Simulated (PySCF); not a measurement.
Single-point calculation of C₅H₇N

- system: C₅H₇N (1-methylpyrrole), multiplicity 3
- method: PBE0/6-31G*, UKS (PySCF 2.14.0)

The geometry is that of the parent species in another charge or spin state. The geometry comes from this level: GFN2-xTB.

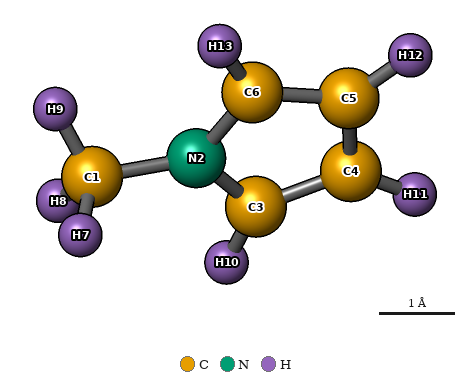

**Figure 1.** The structure as given in the input (ball-and-stick view, seen at a tilt; atoms are numbered from 1 in the order of the input).

The input (calc.py)
```python
from pyscf import gto, dft

mol = gto.M(
    atom='''
C     -0.490460    -1.493961     3.148529
N     -0.157490    -0.355684     0.711463
C      0.799543    -1.521796    -1.365044
C      0.916857     0.192469    -3.297308
C      0.000472     2.500505    -2.345056
C     -0.637178     2.097369     0.128086
H      1.215358    -1.297108     4.303549
H     -0.906105    -3.500453     2.933271
H     -2.056154    -0.590237     4.136403
H      1.315419    -3.481877    -1.319350
H      1.576769    -0.162214    -5.180098
H     -0.172683     4.244268    -3.362654
H     -1.404312     3.368701     1.508190
''',
    max_memory=1860,
    unit='bohr',
    basis='6-31g*',
    verbose=3,
    spin=2,
)

calc0 = dft.UKS(mol)
calc0.xc = 'pbe0'
calc0.conv_tol = 1e-10
calc0.grids.level = 5
calc0.kernel()
if not calc0.converged:
    calc0 = calc0.newton().run(calc0.mo_coeff, calc0.mo_occ)

e_tot = calc0.e_tot
print('E(%s) = %.9f' % ('PBE0', e_tot))
```

Run on 1 thread of Arm Neoverse V2, 24 GiB of memory available, shared host.

Command:
```bash
OMP_NUM_THREADS=1 python calc.py
```

Log
```
WARN: HOMO -0.0275947002891197 >= LUMO -0.258055795842664

WARN: HOMO 0.001247867744822 >= LUMO -0.0698666716098595

WARN: HOMO -0.0408206912304578 >= LUMO -0.113930749295293

WARN: HOMO -0.0420691856217292 >= LUMO -0.110289924819764

WARN: HOMO -0.0426213401872078 >= LUMO -0.109270683491796

WARN: HOMO -0.0423246338575063 >= LUMO -0.108585488152315

WARN: HOMO -0.0426307325058963 >= LUMO -0.10863038164682

WARN: HOMO -0.0425968178381488 >= LUMO -0.108611114886945

WARN: HOMO -0.0425762744371583 >= LUMO -0.108598269634466

WARN: HOMO -0.0425766947675181 >= LUMO -0.108597868232249

WARN: HOMO -0.0425791856901894 >= LUMO -0.108603753294187

WARN: HOMO -0.0425793867568771 >= LUMO -0.108604596175145

WARN: HOMO -0.0425783639974138 >= LUMO -0.108603402727483

WARN: HOMO -0.0425786091399174 >= LUMO -0.108603767109363

WARN: HOMO -0.0425785675967414 >= LUMO -0.108603805675856

WARN: HOMO -0.0425786389484757 >= LUMO -0.10860376316879

WARN: HOMO -0.042578353503242 >= LUMO -0.108603632736676

WARN: HOMO -0.04257858177913 >= LUMO -0.108603688355072

WARN: HOMO -0.0425786405423172 >= LUMO -0.108603723647274

WARN: HOMO -0.042578532433402 >= LUMO -0.108603663488794

converged SCF energy = -249.010185875686  <S^2> = 2.0061467  2S+1 = 3.004095
E(PBE0) = -249.010185876
```

Key numbers

```tsv
quantity	value
outcome	converged
total energy	−249.010186 hartree
basis functions	98
⟨S²⟩	2.006
dipole moment	0.86 D
wall time	88 s
peak memory	0.53 GiB
```
